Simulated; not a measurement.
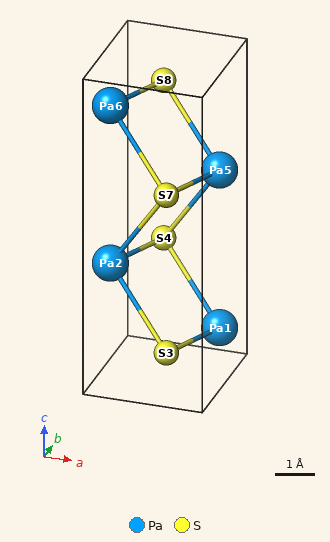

The structure as given in the input (ball-and-stick view of the reduced cell, seen slightly off an axis; atoms are numbered from 1 in the order of the input).

**PaS: single-point calculation**

The run: single-point calculation of PaS (8 atoms in the cell). Method and program: DFT PBE, scalar-relativistic, plane waves, PAW.

The structure was built on a prototype by a generator; it need not be a known phase. The run did not end well. It belongs to a series of runs on one base structure; here: antiferromagnetic, doubled cell, propagation vector (0, 0, 1/2). Figures and captions count atoms from 1; the log counts them from 0 in places.

Input
```yaml
crystal:
  lattice:
    - [1.7708218401, -5.4427458747, 0.0]
    - [1.7708218401, 5.4427458747, 0.0]
    - [0.0, 0.0, 8.4422033476]
  atoms:
    - { symbol: Pa, position: [0.8684725818, 0.1315274182, 0.125], spin: 2.0 }
    - { symbol: Pa, position: [0.1315274182, 0.8684725818, 0.375], spin: 2.0 }
    - { symbol: S, position: [0.6135833309, 0.3864166691, 0.125] }
    - { symbol: S, position: [0.3864166691, 0.6135833309, 0.375] }
    - { symbol: Pa, position: [0.8684725818, 0.1315274182, 0.625], spin: -2.0 }
    - { symbol: Pa, position: [0.1315274182, 0.8684725818, 0.875], spin: -2.0 }
    - { symbol: S, position: [0.6135833309, 0.3864166691, 0.625] }
    - { symbol: S, position: [0.3864166691, 0.6135833309, 0.875] }
basis:
  ecutwfc: 420
  ecutrho_ratio: 4
kpoints:
  mp_grid: { grid: [10, 10, 4] }
hamiltonian:
  xc: pbe
scf:
  occupations: { method: gaussian, width: 0.05 }
output:
  forces: true
  stress: true
  eigenvalues: true
  populations: true
  write_density: true
  write_potential: true
  elf: true
  volumetric_format: npy
magnetization:
  spin_polarized: true
```

Command:
```bash
dft run input.yaml --threads 2 --pin off --max-ram 3072MiB --backend cpu --events-out ev --progress --plain --runs-dir out
```

Output
```
Pa: projections on atomic orbitals take those of the free atom [Xe 4f14 5d10] 5f2 6s2 6p6 6d1 7s2, of charge +0.00 (hamiltonian.pseudopotentials.projection_atoms); the dataset's partial waves leave at most 6.5e-5 of an orbital's norm unspanned inside its sphere
band count auto-derived: 73 (N_el = 76.0; filled up to band 38; 51 by the electrons, moments and atoms)
Engine: dft, aarch64-unknown-linux-gnu
Pseudopotentials: kind: paw
Pseudopotential: Pa, paw, valence charge 13, recommended cutoff 420 eV (normal), Pa.paw
Pseudopotential: S, paw, valence charge 6, recommended cutoff 420 eV (normal), S.paw
Functional definition: PBE
  parameter kappa = 0.804
  parameter beta = 0.06672455060314922
  exchange = pbe_x(kappa = kappa, mu = beta*pi^2/3)
  correlation = pbe_c(beta = beta)
Crystal: 8 atoms, lattice volume = 162.734 Å³
Basis set: ecut = 420 eV, 3159 PW (Γ), exchange–correlation on 80×80×120 points (8 copies of the dense FFT grid, shifted against one another)
Bands: 73, of which v1, the nominal top of the filled ones, is band 38 counted from 1 (37 counted from 0)
Symmetry: 4 space group operations
Space group: C2/m (ITA 12), of the structure as read, at distance tolerance 5.5e-5 Å
Magnetic group: BNS 12.63 (UNI 70), of the structure as read, at distance tolerance 5.5e-5 Å
k-points: 117 of 400
Non-local potential: Pa, projectors of the file, l = 0: 3, l = 1: 2, l = 2: 2, l = 3: 3
Non-local potential: S, projectors of the file, l = 0: 2, l = 1: 2, l = 2: 2
PAW form: soft (Blöchl's): semilocal exchange-correlation on the pseudo side does not see the compensation charge
PAW one-centre angular grid: Pa, 590 points (default); XC on 64 Gauss nodes
PAW one-centre angular grid: S, 110 points (default); XC on 64 Gauss nodes
Initial density: superposition of atomic densities (chi_scale 0.1, normalization cell, long waves kept (reshape's long-wave potential 0.00 eV rms))
Starting moments: Σ|m| = 8 μB on 4 of 8 sites
Starting magnetic order: antiferromagnet; a translation exchanges its spin sublattices: spin-degenerate at every k-point
Initial wavefunctions: pseudopotential atomic-orbital guess
Functional: x = pbe(κ = 0.804, μ = 0.2195149727645171), c = pbe(β = 0.06672455060314922)
SCF iter   1: F=—  HF=-58210.996904 eV  |F-HF|=—  |Δ(HF+E_count)|=         —  Δρ=3.99e-2 (↑3.99e-2 ↓3.99e-2)  dr2=3.31e0  dr2_m=1.95e0  M=0.000 μB ∫|m|=2.740 μB  β_m=0.30  ethr=3.10e-3  ⟨swp⟩=5.1  Hψ=33984  notcnv=0  defer=144
Mixer restart at iter 1: flushing history
preconditioner: auto → Kerker (q_TF=auto, 2.403 Å⁻¹)  [metal: Δε(μ)=0.003 eV  Ē_g=11.976 eV  σ=0.050 eV  W_gap=0.04  n_scr=38 (ndim 8)  ℏωp=24.0 eV  f_vac=0.000  D(μ)=10.47/eV (n_scr^D=100)]
spin=Collinear: Kerker preconditioning applied to the charge; magnetization (m = ρ↑ − ρ↓) channel mixes plain (no charge-response kernel on spin).
SCF iter   2: F=—  HF=-58210.615006 eV  |F-HF|=—  |Δ(HF+E_count)|=   3.82e-1  Δρ=2.93e-2 (↑2.93e-2 ↓2.93e-2)  dr2=1.72e0  dr2_m=1.06e0  M=0.000 μB ∫|m|=2.461 μB  β_m=0.65  ethr=3.10e-3  ⟨swp⟩=1.1  Hψ=9851  notcnv=0  defer=286
SCF iter   3: F=—  HF=-58210.343361 eV  |F-HF|=—  |Δ(HF+E_count)|=   2.72e-1  Δρ=4.05e-3 (↑4.05e-3 ↓4.05e-3)  dr2=4.31e-2  dr2_m=1.69e-2  M=0.000 μB ∫|m|=1.328 μB  β_m=0.82  ethr=2.27e-3  ⟨swp⟩=2.0  Hψ=11862  notcnv=0  defer=3021
SCF iter   4: F=—  HF=-58210.398034 eV  |F-HF|=—  |Δ(HF+E_count)|=   5.47e-2  Δρ=1.71e-3 (↑1.71e-3 ↓1.71e-3)  dr2=9.49e-3  dr2_m=2.46e-3  M=0.000 μB ∫|m|=0.837 μB  β_m=0.91  ethr=5.67e-5  ⟨swp⟩=2.6  Hψ=14746  notcnv=0  defer=2880
SCF iter   5: F=—  HF=-58210.407987 eV  |F-HF|=—  |Δ(HF+E_count)|=   9.95e-3  Δρ=8.26e-4 (↑8.26e-4 ↓8.26e-4)  dr2=2.81e-4  dr2_m=9.43e-4  M=0.000 μB ∫|m|=0.475 μB  β_m=0.96  ethr=1.25e-5  ⟨swp⟩=2.0  Hψ=14202  notcnv=0  defer=2880
SCF iter   6: F=—  HF=-58210.408993 eV  |F-HF|=—  |Δ(HF+E_count)|=   1.01e-3  Δρ=5.69e-4 (↑5.69e-4 ↓5.69e-4)  dr2=2.90e-4  dr2_m=4.37e-4  M=0.000 μB ∫|m|=0.310 μB  β_m=0.98  ethr=3.69e-7  ⟨swp⟩=2.0  Hψ=13114  notcnv=0  defer=2880
SCF iter   7: F=—  HF=-58210.410171 eV  |F-HF|=—  |Δ(HF+E_count)|=   1.18e-3  Δρ=2.34e-4 (↑2.34e-4 ↓2.34e-4)  dr2=1.34e-5  dr2_m=7.78e-5  M=0.000 μB ∫|m|=0.141 μB  β_m=0.99  ethr=3.69e-7  ⟨swp⟩=2.0  Hψ=13323  notcnv=0  defer=2880
SCF iter   8: F=—  HF=-58210.410343 eV  |F-HF|=—  |Δ(HF+E_count)|=   1.72e-4  Δρ=7.68e-5 (↑7.68e-5 ↓7.68e-5)  dr2=3.82e-6  dr2_m=7.73e-6  M=0.000 μB ∫|m|=0.040 μB  β_m=0.99  ethr=1.77e-8  ⟨swp⟩=3.0  Hψ=14000  notcnv=0  defer=2880
SCF iter   9: F=—  HF=-58210.410361 eV  |F-HF|=—  |Δ(HF+E_count)|=   1.72e-5  Δρ=2.62e-5 (↑2.62e-5 ↓2.62e-5)  dr2=2.75e-6  dr2_m=5.35e-7  M=0.000 μB ∫|m|=0.011 μB  β_m=1.00  ethr=5.03e-9  ⟨swp⟩=2.9  Hψ=13726  notcnv=0  defer=2880
SCF iter  10: F=—  HF=-58210.410366 eV  |F-HF|=—  |Δ(HF+E_count)|=   5.65e-6  Δρ=9.73e-6 (↑9.73e-6 ↓9.73e-6)  dr2=1.69e-7  dr2_m=1.07e-7  M=0.000 μB ∫|m|=0.004 μB  β_m=1.00  ethr=3.62e-9  ⟨swp⟩=2.0  Hψ=13107  notcnv=0  defer=2880
SCF iter  11: F=—  HF=-58210.410367 eV  |F-HF|=—  |Δ(HF+E_count)|=   4.14e-7  Δρ=1.73e-6 (↑1.73e-6 ↓1.73e-6)  dr2=7.81e-9  dr2_m=3.06e-9  M=0.000 μB ∫|m|=0.001 μB  β_m=1.00  ethr=2.22e-10  ⟨swp⟩=2.0  Hψ=13110  notcnv=0  defer=2880
iter 12 did not close the SCF: its close was put off for a magnetic moment that had not settled (scf_convergence_deferred on its scf_iter line)
SCF iter  12: F=-58210.410367 eV  HF=-58210.410367 eV  |F-HF|=1.96e-9  |Δ(HF+E_count)|=   1.36e-8  Δρ=6.98e-7 (↑6.98e-7 ↓6.98e-7)  dr2=3.18e-9  dr2_m=1.57e-10  M=0.000 μB ∫|m|=0.000 μB  β_m=1.00  ethr=1.03e-11  ⟨swp⟩=11.3  Hψ=61960  notcnv=0
SCF iter  13: F=-58210.410367 eV  HF=-58210.410367 eV  |F-HF|=3.64e-11  |Δ(HF+E_count)|=  2.40e-10  Δρ=1.94e-7 (↑1.94e-7 ↓1.94e-7)  dr2=9.60e-11  dr2_m=3.78e-11  M=0.000 μB ∫|m|=0.000 μB  ethr=4.18e-12  ⟨swp⟩=4.9  Hψ=36109  notcnv=0
SCF 1 converged in 13 iterations: F = -58210.410367 eV  dr2 = 9.60e-11
```

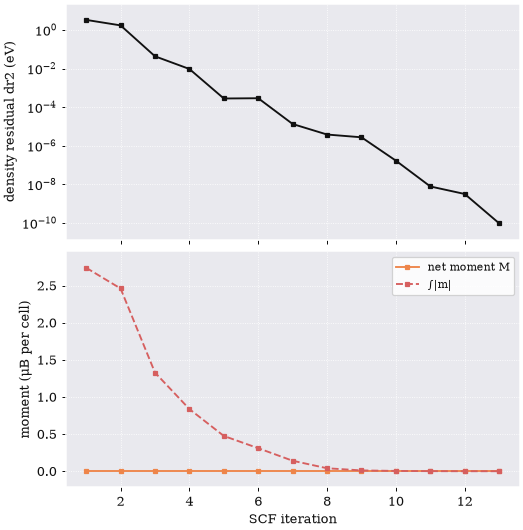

Convergence of the self-consistent field: density residual dr2 and magnetic moment against the SCF iteration. The run ended after 13 iterations. The net moment stays at 0.0 μB per cell, and ∫|m| falls to zero.

```
  greatest PAW one-centre occupation: 0.983 electrons in one spin orbital (limit 2), on the Pa atom at site 5 (counted from 0), in its partial waves of l = 0
```

What the run reported

```json
{"quantity": "outcome", "value": "stopped at the time limit"}
{"quantity": "space group (tolerance 0.01 Å)", "value": "Cmcm (63)"}
{"quantity": "hardware", "value": "2 threads of Arm Neoverse V1, 24 GiB of memory available, shared host"}
{"quantity": "wall time", "value": "4.3 min (CPU time 8.5 min)"}
{"quantity": "peak memory", "value": "2.4 GiB"}
```

Diagnosis

The run was cut off by its time limit, so the output is incomplete.
